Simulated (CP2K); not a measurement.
# C2F3N (SMILES [C-]#[N+]C(F)(F)F) at MNDOD

Aim: the vertical singlet–triplet gap of C2F3N at MNDOD, from 2 runs. The job is set up through an ASE script.

The calculation is run with CP2K 2026.2.

3 further runs of the same task are left out: 1 that didn't finish, 2 set aside as unsound or not needed.

## (1) The system as given

C2F3N: 6 atoms, total charge 0, spin state singlet. SMILES: `[C-]#[N+]C(F)(F)F`. The shape is that of a GFN2-xTB optimisation.

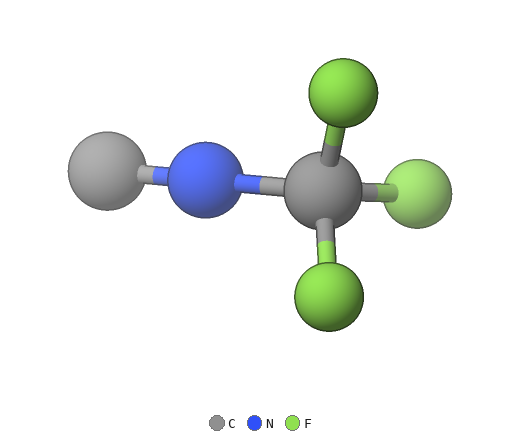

The structure, seen from a chosen angle (carbon grey, nitrogen blue, fluorine green).

## (2) Energy and gradient at MNDOD

run.py

```python
import numpy as np
from ase import Atoms
from ase.calculators.cp2k import CP2K

atoms = Atoms(['C', 'N', 'C', 'F', 'F', 'F'],
              positions=[(0.849940, -1.740110, 0.908070),
                         (0.386580, -0.793730, 0.413170),
                         (-0.167210, 0.341740, -0.178730),
                         (-1.294560, 0.045280, -0.820450),
                         (0.674440, 0.879790, -1.058690),
                         (-0.449190, 1.267030, 0.736630)])
atoms.set_cell([18.1, 19.0, 18.0])
atoms.center()
template = """
&FORCE_EVAL
   METHOD QUICKSTEP
   &DFT
      &QS
         METHOD MNDOD
         EPS_DEFAULT 1.0E-10
         &SE
            &COULOMB
               CUTOFF [angstrom] 50
               RC_RANGE [angstrom] 0
            &END COULOMB
            &EXCHANGE
               CUTOFF [angstrom] 50
               RC_RANGE [angstrom] 0
            &END EXCHANGE
         &END SE
      &END QS
      &POISSON
         PERIODIC NONE
         POISSON_SOLVER ANALYTIC
      &END POISSON
      ! self-consistent field
      &SCF
         SCF_GUESS ATOMIC
         EPS_SCF 1.0E-07
         MAX_SCF 80
         ADDED_MOS 4
         &DIAGONALIZATION
            ALGORITHM STANDARD
         &END DIAGONALIZATION
         &MIXING
            METHOD DIRECT_P_MIXING
            ALPHA 0.4
         &END MIXING
      &END SCF
      ! extra output
      &PRINT
         &MOMENTS
            PERIODIC F
            REFERENCE COM
            MAX_MOMENT 1
         &END MOMENTS
         &MO ON
            ENERGIES T
            OCCUPATION_NUMBERS T
            NDIGITS 6
            &EACH
               QS_SCF 0
            &END EACH
            ADD_LAST NUMERIC
         &END MO
         &HIRSHFELD OFF
         &END HIRSHFELD
      &END PRINT
   &END DFT
   &SUBSYS
   &END SUBSYS
&END FORCE_EVAL
"""
calc = CP2K(command="cp2k.psmp -s", label="job", inp=template, basis_set=None, basis_set_file=None, potential_file=None, pseudo_potential=None, xc=None, cutoff=None, max_scf=None, charge=None, uks=False,
            force_eval_method=None, print_level="LOW", poisson_solver=None, stress_tensor=False)
atoms.calc = calc
e = atoms.get_potential_energy()
f = atoms.get_forces()
print(f"energy = {e:.6f} eV")
print("forces (eV/angstrom):")
for s, v in zip(atoms.get_chemical_symbols(), f):
    print(f"{s:2s} {v[0]:10.5f} {v[1]:10.5f} {v[2]:10.5f}")
```

Command:

```
OMP_NUM_THREADS=1 python run.py
```

The program printed:

```text
energy = -1899.534672 eV
forces (eV/angstrom):
C     1.84523   -3.77394    1.97143
N    -0.72173    1.46349   -0.77040
C    -0.39388    0.88479   -0.40680
F    -1.66236   -0.54793   -0.92079
F     1.29635    0.71100   -1.25445
F    -0.36360    1.26259    1.38101
```

job.out, cut to the lines that bear on the results:

```text
CP2K| version string:                                       CP2K version 2026.2
[...]
 GLOBAL| Method name                                                        CP2K
[...]
 GLOBAL| Run type                                                   ENERGY_FORCE
[...]
 *** WARNING in qs_kind_types.F:2264 :: Information provided in the input ***
 *** file regarding BASIS for KIND <C> will be ignored!                   ***
 *** WARNING in qs_kind_types.F:2264 :: Information provided in the input ***
 *** file regarding BASIS for KIND <N> will be ignored!                   ***
 *** WARNING in qs_kind_types.F:2264 :: Information provided in the input ***
 *** file regarding BASIS for KIND <F> will be ignored!                   ***
[...]
                             - Atoms:                                          6
[...]
                             - Spherical basis functions:                     24
[...]
 Number of electrons:                                                         34
[...]
     1 P_Mix/Diag. 0.40E+00    0.0     0.79906996       -63.0428772355 -6.30E+01
[...]
    15 DIIS/Diag.  0.63E-07    0.0     0.00000004       -69.8066177900 -4.26E-13
  *** SCF run converged in    15 steps ***
  Core-core repulsion energy [eV]:                           3087.85475651572733
  Core Hamiltonian energy [eV]:                             -3189.49368837228803
  Two-electron integral energy [eV]:                        -3595.79148111189261
  Electronic energy [eV]:                                   -4987.38942892823434
  Total energy [eV]:                                        -1899.53467241250701
  Atomic reference energy [eV]:                              1895.79732535603421
  Heat of formation [kcal/mol]:                               -86.18527738863820
[...]
 SE_DIPOLE| Moment [Debye]         -0.31759783       0.65613757      -0.33804402
 SE_DIPOLE| Derivative [a.u.]       0.00000000       0.00000000       0.00000000
 ENERGY| Total FORCE_EVAL ( QS ) energy [hartree]            -69.806617790033258
[...]
```

It took 2.6 s on 1 thread of Intel Xeon Platinum 8259CL at 2.50GHz (Skylake/Cascade Lake), shared host; peak memory 0.19 GiB.

## (3) The triplet, same level

job.py

```python
import numpy as np
from ase import Atoms
from ase.calculators.cp2k import CP2K

atoms = Atoms(['C', 'N', 'C', 'F', 'F', 'F'],
              positions=[(0.849940, -1.740110, 0.908070),
                         (0.386580, -0.793730, 0.413170),
                         (-0.167210, 0.341740, -0.178730),
                         (-1.294560, 0.045280, -0.820450),
                         (0.674440, 0.879790, -1.058690),
                         (-0.449190, 1.267030, 0.736630)])
atoms.set_cell([18.1, 19.0, 18.0])
atoms.center()
cp2k_input = """
&FORCE_EVAL
   METHOD QS
   &DFT
      CHARGE 0
      MULTIPLICITY 3
      UKS T
      &QS
         METHOD MNDOD
         EPS_DEFAULT 1.0E-10
         &SE
            &COULOMB
               CUTOFF [angstrom] 50
               RC_RANGE [angstrom] 0
            &END COULOMB
            &EXCHANGE
               CUTOFF [angstrom] 50
               RC_RANGE [angstrom] 0
            &END EXCHANGE
         &END SE
      &END QS
      # cluster boundary conditions
      &POISSON
         PERIODIC NONE
         POISSON_SOLVER ANALYTIC
      &END POISSON
      # self-consistent field
      &SCF
         SCF_GUESS ATOMIC
         EPS_SCF 1.0E-07
         MAX_SCF 40
         &OT ON
            MINIMIZER DIIS
            PRECONDITIONER FULL_ALL
         &END OT
         &OUTER_SCF
            EPS_SCF 1.0E-07
            MAX_SCF 10
         &END OUTER_SCF
      &END SCF
      &PRINT
         &MOMENTS
            PERIODIC F
            REFERENCE COM
            MAX_MOMENT 1
         &END MOMENTS
         &MO_CUBES
            NLUMO 5
            NHOMO -1
            WRITE_CUBE F
         &END MO_CUBES
         &HIRSHFELD OFF
         &END HIRSHFELD
      &END PRINT
   &END DFT
   # atoms, cell and kinds
   &SUBSYS
   &END SUBSYS
&END FORCE_EVAL
"""
cp2k = CP2K(command="cp2k.psmp -s", label="run", inp=cp2k_input, basis_set=None, basis_set_file=None, potential_file=None, pseudo_potential=None, xc=None, cutoff=None, max_scf=None, charge=None, uks=False,
            force_eval_method=None, print_level="LOW", poisson_solver=None, stress_tensor=False)
atoms.calc = cp2k
print("E / eV:", round(atoms.get_potential_energy(), 6))
forces = atoms.get_forces()
print(np.array2string(forces, precision=5, suppress_small=True))
print("largest force / (eV/A): %.4f" % np.linalg.norm(forces, axis=1).max())
```

Command:

```
OMP_NUM_THREADS=1 python job.py
```

The program printed:

```text
E / eV: -1894.90986
[[ 1.79365 -3.65698  1.9189 ]
 [-1.00336  2.09342 -1.16701]
 [-0.03622  0.25814 -0.19229]
 [-1.64136 -0.55828 -0.82427]
 [ 1.30026  0.59406 -1.13448]
 [-0.41297  1.26964  1.39915]]
largest force / (eV/A): 4.5025
```

run.out, cut to the lines that bear on the results:

```text
CP2K| version string:                                       CP2K version 2026.2
[...]
 GLOBAL| Method name                                                        CP2K
[...]
 GLOBAL| Run type                                                   ENERGY_FORCE
[...]
 *** WARNING in qs_kind_types.F:2264 :: Information provided in the input ***
 *** file regarding BASIS for KIND <C> will be ignored!                   ***
 *** WARNING in qs_kind_types.F:2264 :: Information provided in the input ***
 *** file regarding BASIS for KIND <N> will be ignored!                   ***
 *** WARNING in qs_kind_types.F:2264 :: Information provided in the input ***
 *** file regarding BASIS for KIND <F> will be ignored!                   ***
[...]
                             - Atoms:                                          6
[...]
                             - Spherical basis functions:                     24
[...]
 Number of electrons:                                                         18
[...]
     1 OT DIIS     0.15E+00    0.0     0.21194561       -63.1635721879 -6.32E+01
[...]
    17 OT DIIS     0.15E+00    0.0     0.00000007       -69.6366590363 -4.94E-07
  *** SCF run converged in    17 steps ***
  Core-core repulsion energy [eV]:                           3087.85475651572733
  Core Hamiltonian energy [eV]:                             -3180.44877910015703
  Two-electron integral energy [eV]:                        -3604.63167387924432
  Electronic energy [eV]:                                   -4982.76461603977896
  Total energy [eV]:                                        -1894.90985952405185
  Atomic reference energy [eV]:                              1895.79732535603421
  Heat of formation [kcal/mol]:                                20.46544988908089
[...]
 SE_DIPOLE| Moment [Debye]         -0.76757015       1.53505418      -0.77782992
 SE_DIPOLE| Derivative [a.u.]       0.00000000       0.00000000       0.00000000
 *** WARNING in qs_scf_post_se.F:140 :: Printing of MO cube files not ***
 *** implemented for Semi-Empirical method.                           ***
 ENERGY| Total FORCE_EVAL ( QS ) energy [hartree]            -69.636659043947105
[...]
```

It took 5.1 s on 1 thread of Intel Xeon Platinum 8259CL at 2.50GHz (Skylake/Cascade Lake), shared host; peak memory 0.19 GiB.

## (4) Results

At MNDOD:

| quantity | value |
| --- | --- |
| singlet: total energy | -69.80662 Eh |
| singlet: dipole moment | 0.80 D |
| singlet: HOMO energy | -13.44 eV |
| singlet: LUMO energy | 0.88 eV |
| singlet: HOMO–LUMO gap | 14.32 eV |
| singlet: heat of formation | -86.2 kcal/mol |
| triplet: total energy | -69.63666 Eh |
| triplet: dipole moment | 1.88 D |
| triplet: heat of formation | 20.5 kcal/mol |
| vertical energy of the triplet above the singlet | 4.625 eV |

What this shows: At this shape the triplet lies 4.62 eV (446 kJ/mol) above the singlet.
